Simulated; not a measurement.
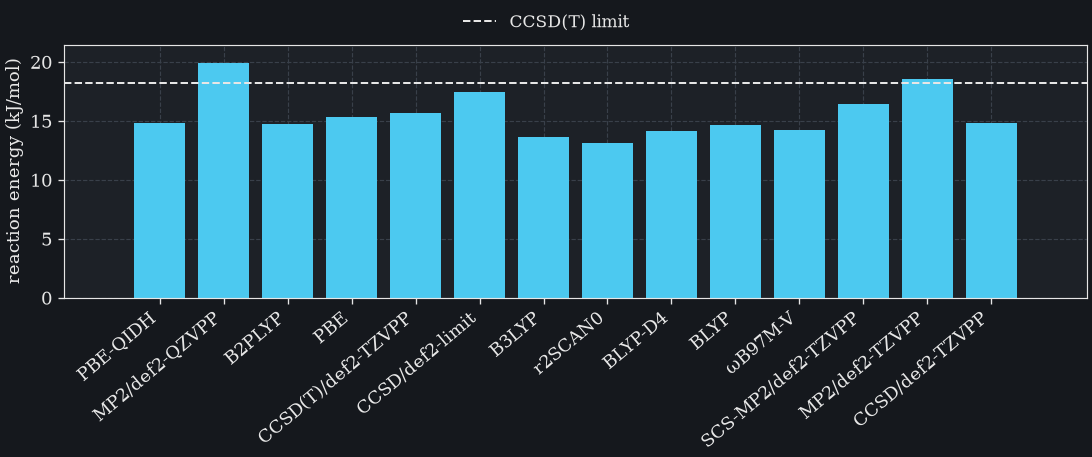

Electronic reaction energy of CH₅ClGeO₂ ([CH3][Ge]([OH])([OH])[Cl]) + BNH₃SCl (NB(S)Cl) → GeH₂O₂Cl₂ ([OH][Ge]([OH])([Cl])[Cl]) + CH₆BNS (CB(N)S) (SMILES in brackets) at several levels (functionals in def2-TZVPP unless a basis is named), isolated molecules at PBE0-D4 triple-zeta geometries, minima by their frequencies, no zero-point or thermal terms. The line is frozen-core CCSD(T) at the basis limit (MP2 extrapolated from triple and quadruple zeta, plus CCSD(T) less MP2 in a smaller set). PBE-QIDH and B2PLYP hold a correlation term that converges slowly with the basis, so part of the distance to the limit is basis error. No dispersion term is added to PBE-QIDH, B2PLYP, PBE, B3LYP, r2SCAN0 and BLYP. The distance of MP2/def2-QZVPP, CCSD(T)/def2-TZVPP, SCS-MP2/def2-TZVPP, MP2/def2-TZVPP and CCSD/def2-TZVPP to the limit includes basis error.

Q: What do zero-point energy and temperature add?

A: Zero-point change 0.5 kJ/mol; at 298.15 K and 1 bar the CCSD(T) limit plus thermal terms gives an enthalpy of reaction of 19.1 and a free energy of 17.7 kJ/mol (harmonic PBE0-D4 modes, ideal gas).

Q: Give the values.

A:
| level | kJ/mol | less CCSD(T) limit |
| --- | --- | --- |
| PBE-QIDH | 14.8 | −3.4 |
| MP2/def2-QZVPP | 19.9 | 1.6 |
| B2PLYP | 14.7 | −3.5 |
| PBE | 15.3 | −3.0 |
| CCSD(T)/def2-TZVPP | 15.6 | −2.6 |
| CCSD/def2-limit | 17.4 | −0.8 |
| B3LYP | 13.7 | −4.6 |
| r2SCAN0 | 13.1 | −5.1 |
| BLYP-D4 | 14.2 | −4.1 |
| BLYP | 14.6 | −3.6 |
| ωB97M-V | 14.2 | −4.0 |
| SCS-MP2/def2-TZVPP | 16.4 | −1.8 |
| MP2/def2-TZVPP | 18.6 | 0.4 |
| CCSD/def2-TZVPP | 14.8 | −3.4 |
| CCSD(T) limit | 18.2 | 0.0 |

Note: no scalar relativity up to krypton; outer-core shells are correlated without core-valence functions, which makes the correlated values less sure.
